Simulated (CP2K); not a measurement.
**C3H9NS (SMILES CCNCS) at AM1**

Aim: the vertical electron affinity of C3H9NS at AM1, from 2 runs. 

The results are computed with CP2K 2026.2.

**1. The molecule**

C3H9NS has 14 atoms, charge 0, and is taken as a singlet. As SMILES, `CCNCS`. Geometry: a rough force-field guess. This is one conformer, not always the lowest.

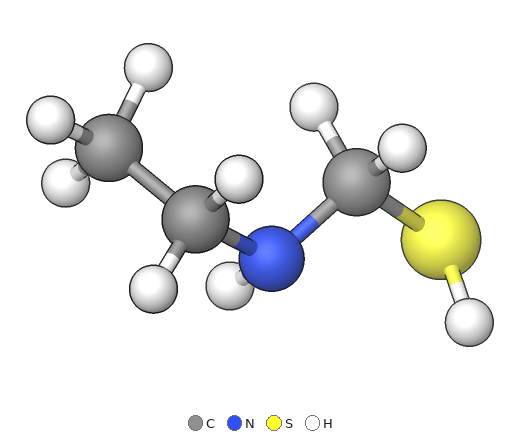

The structure, seen from a chosen angle (carbon grey, nitrogen blue, sulfur yellow, hydrogen white).

**2. A single-point energy at AM1**

File mol.inp:

```
&GLOBAL
  PROJECT_NAME mol
  RUN_TYPE ENERGY
  PRINT_LEVEL MEDIUM
&END GLOBAL

&FORCE_EVAL
  METHOD QS
  &DFT
    &QS
      METHOD AM1
      EPS_DEFAULT 1.0E-10
      &SE
        &COULOMB
          CUTOFF [angstrom] 50
          RC_RANGE [angstrom] 0
        &END COULOMB
        &EXCHANGE
          CUTOFF [angstrom] 50
          RC_RANGE [angstrom] 0
        &END EXCHANGE
      &END SE
    &END QS
    &POISSON
      PERIODIC NONE
      POISSON_SOLVER ANALYTIC
    &END POISSON
    &SCF
      SCF_GUESS ATOMIC
      EPS_SCF 1.0E-06
      MAX_SCF 80
      ADDED_MOS 8
      &DIAGONALIZATION
        ALGORITHM STANDARD
      &END DIAGONALIZATION
      &MIXING
        METHOD DIRECT_P_MIXING
        ALPHA 0.4
      &END MIXING
    &END SCF
    &PRINT
      &MOMENTS
        PERIODIC F
        REFERENCE COM
        MAX_MOMENT 1
      &END MOMENTS
      &MO ON
        ENERGIES T
        OCCUPATION_NUMBERS T
        NDIGITS 6
        &EACH
          QS_SCF 0
        &END EACH
        ADD_LAST NUMERIC
      &END MO
      &HIRSHFELD OFF
      &END HIRSHFELD
    &END PRINT
  &END DFT
  ! structure
  &SUBSYS
    ! box in angstrom
    &CELL
      ABC 16.1 15.1 16.9
      PERIODIC NONE
    &END CELL
    &COORD
      C      6.492300     6.839650     9.853950
      C      7.956300     7.000950     9.765850
      N      8.443700     6.999150     8.386550
      C      8.319400     8.260450     7.700550
      S      8.911600     8.098750     6.014350
      H      6.127600     6.814650    10.885650
      H      6.116800     5.996450     9.315650
      H      5.984100     7.777750     9.409750
      H      8.400100     6.161450    10.330950
      H      8.301700     7.896350    10.330950
      H      8.031300     6.248650     7.884750
      H      7.200600     8.496850     7.640150
      H      8.707400     9.103550     8.190650
      H     10.115900     7.760550     6.437550
    &END COORD
  &END SUBSYS
&END FORCE_EVAL
```

Started as:

```
$ OMP_NUM_THREADS=1 cp2k.psmp -i mol.inp -o mol.out
```

Output:

```text
CP2K| version string:                                       CP2K version 2026.2
[...]
 GLOBAL| Method name                                                        CP2K
[...]
 GLOBAL| Run type                                                         ENERGY
[...]
                             - Atoms:                                         14
[...]
                             - Spherical basis functions:                     29
[...]
 Number of electrons:                                                         32
[...]
     1 P_Mix/Diag. 0.40E+00    0.0     0.85405452       -24.8414981974 -2.48E+01
[...]
    17 DIIS/Diag.  0.10E-06    0.0     0.00000028       -33.4190861415 -2.14E-12
  *** SCF run converged in    17 steps ***
  Core-core repulsion energy [eV]:                           2527.69447123298687
  Core Hamiltonian energy [eV]:                             -1416.66064218093902
  Two-electron integral energy [eV]:                        -4040.82682036986262
  Electronic energy [eV]:                                   -3437.07405236587056
  Total energy [eV]:                                         -909.37958113288346
  Atomic reference energy [eV]:                               909.50036166384450
  Heat of formation [kcal/mol]:                                 2.78526543206438
[...]
 SE_DIPOLE| Moment [Debye]          0.76842942      -0.02607416      -1.77638771
 SE_DIPOLE| Derivative [a.u.]       0.00000000       0.00000000       0.00000000
 ENERGY| Total FORCE_EVAL ( QS ) energy [hartree]            -33.419086141544327
[...]
```

It took 0.28 s on 1 thread of Arm Neoverse V1, shared host.

**3. The doublet anion at the same level**

File molecule.inp:

```
&force_eval
   method QS
   &dft
      charge -1
      multiplicity 2
      unrestricted_kohn_sham T
      &qs
         method AM1
         eps_default 1.0E-10
         &se
            &coulomb
               cutoff [angstrom] 50
               rc_range [angstrom] 0
            &end coulomb
            &exchange
               cutoff [angstrom] 50
               rc_range [angstrom] 0
            &end exchange
         &end se
      &end qs
      &poisson
         periodic NONE
         poisson_solver ANALYTIC
      &end poisson
      &scf
         scf_guess ATOMIC
         eps_scf 1.0E-06
         max_scf 80
         added_mos 4
         &diagonalization
            algorithm STANDARD
         &end diagonalization
         &mixing
            method DIRECT_P_MIXING
            alpha 0.4
         &end mixing
      &end scf
      &print
         &moments
            periodic F
            reference COM
            max_moment 1
         &end moments
         &mo ON
            energies T
            occupation_numbers T
            ndigits 6
            &each
               qs_scf 0
            &end each
            add_last NUMERIC
         &end mo
         &hirshfeld OFF
         &end hirshfeld
      &end print
   &end dft
   &subsys
      &cell
         abc [angstrom] 16.1 15.1 16.9
         periodic NONE
      &end cell
      &coord
         C      6.492300     6.839650     9.853950
         C      7.956300     7.000950     9.765850
         N      8.443700     6.999150     8.386550
         C      8.319400     8.260450     7.700550
         S      8.911600     8.098750     6.014350
         H      6.127600     6.814650    10.885650
         H      6.116800     5.996450     9.315650
         H      5.984100     7.777750     9.409750
         H      8.400100     6.161450    10.330950
         H      8.301700     7.896350    10.330950
         H      8.031300     6.248650     7.884750
         H      7.200600     8.496850     7.640150
         H      8.707400     9.103550     8.190650
         H     10.115900     7.760550     6.437550
      &end coord
   &end subsys
&end force_eval
&global
   project_name molecule
   run_type ENERGY
   print_level MEDIUM
&end global
```

Started as:

```
$ OMP_NUM_THREADS=1 cp2k.psmp molecule.inp > molecule.out
```

Output:

```text
CP2K| version string:                                       CP2K version 2026.2
[...]
 GLOBAL| Method name                                                        CP2K
[...]
 GLOBAL| Run type                                                         ENERGY
[...]
                             - Atoms:                                         14
[...]
                             - Spherical basis functions:                     29
[...]
 Number of electrons:                                                         17
[...]
     1 P_Mix/Diag. 0.40E+00    0.0     0.42608040       -25.0364011066 -2.50E+01
[...]
    25 DIIS/Diag.  0.13E-06    0.0     0.00000038       -33.4073847476 -1.53E-11
  *** SCF run converged in    25 steps ***
  Core-core repulsion energy [eV]:                           2527.69447123298687
  Core Hamiltonian energy [eV]:                             -1445.24347493685627
  Two-electron integral energy [eV]:                        -3983.02433261152009
  Electronic energy [eV]:                                   -3436.75564124261655
  Total energy [eV]:                                         -909.06117000962945
  Atomic reference energy [eV]:                               909.50036166384450
  Heat of formation [kcal/mol]:                                10.12800095183663
[...]
 SE_DIPOLE| Moment [Debye]          2.30890665       2.02482728      -5.48365001
 SE_DIPOLE| Derivative [a.u.]       0.00000000       0.00000000       0.00000000
 ENERGY| Total FORCE_EVAL ( QS ) energy [hartree]            -33.407384747564052
[...]
```

It took 0.32 s on 1 thread of Arm Neoverse V1, shared host.

**4. Outcome**

Level: AM1.

```
                                         quantity          value
                     singlet C3H9NS: total energy   -33.41909 Eh
                    singlet C3H9NS: dipole moment         1.94 D
                      singlet C3H9NS: HOMO energy       -9.14 eV
                      singlet C3H9NS: LUMO energy        0.86 eV
                    singlet C3H9NS: HOMO–LUMO gap       10.01 eV
                singlet C3H9NS: heat of formation   2.8 kcal/mol
                      doublet anion: total energy   -33.40738 Eh
doublet anion: HOMO energy (highest over α and β)       -0.21 eV
 doublet anion: LUMO energy (lowest over α and β)        7.46 eV
                 doublet anion: heat of formation  10.1 kcal/mol
vertical electron affinity (to the doublet anion)      -0.318 eV
```

In words: The anion lies 0.32 eV (30.7 kJ/mol) above the neutral: the electron isn't bound at this level.
